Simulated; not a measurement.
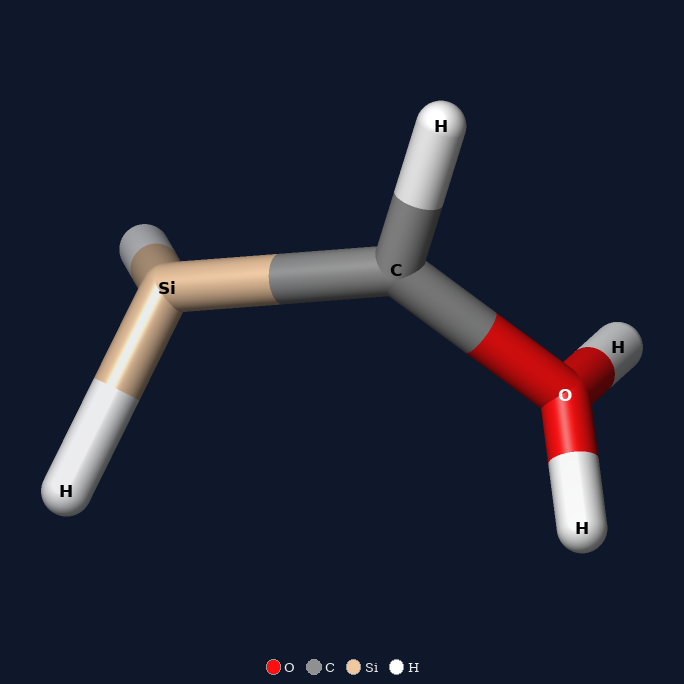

The picture shows the input geometry.

Input file:

```yaml
crystal:
  periodic: [false, false, false]
  atoms:
    - {symbol: O, position_ang: [-1.349503, 0.107689, -1.371482]}
    - {symbol: C, position_ang: [-0.000449, 0.323489, -0.892200]}
    - {symbol: Si, position_ang: [0.538909, -0.377682, 0.651694]}
    - {symbol: H, position_ang: [-1.947235, 0.623460, -0.822095]}
    - {symbol: H, position_ang: [0.420463, 1.279729, -1.218187]}
    - {symbol: H, position_ang: [-0.120621, -0.075354, 2.026533]}
    - {symbol: H, position_ang: [-1.588607, -0.670590, -1.898749]}
    - {symbol: H, position_ang: [0.482845, -1.892917, 0.732857]}
basis:
  gaussian: {orbitals: def2-SVPD}
total_charge: -1
hamiltonian: {xc: pbe, dispersion: d4}
relax: {f_tol: 0.03, max_steps: 250}
```

It was started with:

```sh
dft run in.yaml --threads 2 --pin off --events-out ev --progress --plain --max-ram 4352MiB
```

Result (its end):

```
mean field -11029.01732803 eV, -405.3089110685 hartree, gradient 1.5e-5 eV, S^2 0.000000; 1 other end points of the search recorded, 0 dependent functions left out
the calculation of the forces begins
reference -11029.01737481 eV, -405.3089127877 hartree; 17, 17 occupied and 90, 90 virtual orbitals, 902 factors
Total energy: -11029.15341099 eV, -405.3139120252 hartree
Atom 0 at    -2.110339    -0.136793    -2.231072 Å, force     0.000680     0.002626     0.006073 eV/Å
Atom 1 at     0.031270     0.427163    -0.599440 Å, force    -0.001977     0.000391     0.002809 eV/Å
Atom 2 at     0.521751    -0.411058     0.831399 Å, force     0.008726    -0.003401     0.011851 eV/Å
Atom 3 at    -2.801240    -0.162080    -1.547590 Å, force    -0.006657    -0.003486    -0.005923 eV/Å
Atom 4 at     0.571252     1.391851    -0.754202 Å, force     0.001583     0.004610    -0.005192 eV/Å
Atom 5 at     1.559216    -0.103011     1.924552 Å, force    -0.005007    -0.003063    -0.006395 eV/Å
Atom 6 at    -1.241883     0.053332    -1.632900 Å, force     0.002779     0.000399    -0.003737 eV/Å
Atom 7 at    -0.094225    -1.741580     1.217625 Å, force    -0.000126     0.001924     0.000515 eV/Å
Dipole moment:     0.107769    -0.045067     0.570559 e Å
```

The calculation behind this (8 atoms in its input) took 92 s of wall time on 2 threads of Intel Xeon Platinum 8175M. The host was shared with other jobs. The program was a development build.
